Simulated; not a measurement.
## InH (model cell, started as rocksalt type), mode at q = (0, -0.5, -0.5) of 928.8i cm⁻¹, pattern of space group no. 129: energy from the parent against largest atomic shift, fitted and tested on a withheld row

System: InH (model cell, started as rocksalt type), mode at q = (0, -0.5, -0.5) of 928.8i cm⁻¹, pattern of space group no. 129, 2 In and 2 H in the cell. Cell as run: a = 3.555, b = 3.555, c = 5.027 Å, angles 90.0, 90.0, 90.0°, 4 atoms. From the study “What InH (model cell, started as rocksalt type) distorts into”.

Method: DFT PBE, scalar-relativistic, plane waves, PAW. Settings shared by all rows: cutoff 420 eV, Methfessel-Paxton occupations, smearing width 0.2 eV. Each path keeps the symmetry of its pattern, so a lower phase may lie along a pattern not tried. The starting cell was built on a prototype and not taken from a measurement, so the phase need not exist.

Results; the value marked ? is withheld:

```
largest atomic shift (Å)  energy from the parent (meV/atom)
                       0                               0.00
                    0.04                              -1.21
                    0.08                              -4.93
                    0.14                                  ?
                    0.22                             -32.50
                    0.32                             -57.30
                    0.45                             -83.03
                     0.6                             -87.18
```

Choose a law, fit it, and give the withheld energy from the parent (largest atomic shift = 0.14 Å).

**Law.** Measured from the parent, where it is zero, the energy is expanded in even powers of the amplitude, as for a mode whose two signs are alike. In symbols, E = c2 u² + c4 u⁴ + c6 u⁶, with energy from the parent in meV/atom.

**Fit.** Least squares on 6 rows gives c2 = -759.966, c4 = 2107.7 and c6 = -1859.65.

```
largest atomic shift (Å)  computed      fit  computed − fit
                    0.04     -1.21   -1.211           0.001
                    0.08     -4.93   -4.778          -0.152
                    0.22    -32.50  -32.056          -0.444
                    0.32    -57.30  -57.716           0.416
                    0.45    -83.03  -82.906          -0.124
                     0.6    -87.18  -87.194           0.014
```

The quadratic term is negative, so the parent is unstable along this mode; the fit's minimum lies at u = 0.545 Å, 88.5 meV/atom down.

**Prediction.** At largest atomic shift = 0.14 Å the law predicts -14.100 meV/atom. The computed value is -14.64 meV/atom, 0.540 below the prediction. The row lies between fitted rows, so this is an interpolation. The miss is 2.1 times the rms residual of the fit, 0.261.

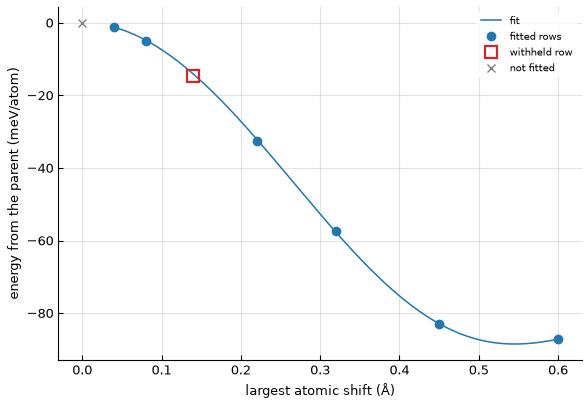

The rows, the fitted law and the withheld row.

Wall times in the study that this comes from, which may hold more runs than are used here (PBE, InH, cutoff 420 eV), all on 4 threads of Arm Neoverse V2, shared host:

| run | atoms | k-mesh | q-mesh | runs | wall time |
| --- | --- | --- | --- | --- | --- |
| SCF | 2 | 6×6×6 | – | 1 | 0.26 s |
| cell relaxation | 2 | 14×14×14 | – | 3 | 1.1 to 4.8 s each |
| cell relaxation | 2 | 16×16×16 | – | 2 | 2.6 to 2.8 s each |
| DFPT phonons | 2 | 16×16×16 | – | 1 | 6.2 s |
| DFPT phonons | 2 | 16×16×16 | 4×4×4 | 1 | 3.2 min |
| SCF | 4 | 12×12×8 | – | 8 | 2.1 to 2.3 s each |

[Logs are printed without paths, hosts, clocks, repeated set-up lines and the standing remarks that a program may print on its own settings, such as how far it seeks lower states.]

[Hosts, paths, dates, database ids (printed as entryN), source tags and the programs' standing remarks are cut or masked in the printed files.]
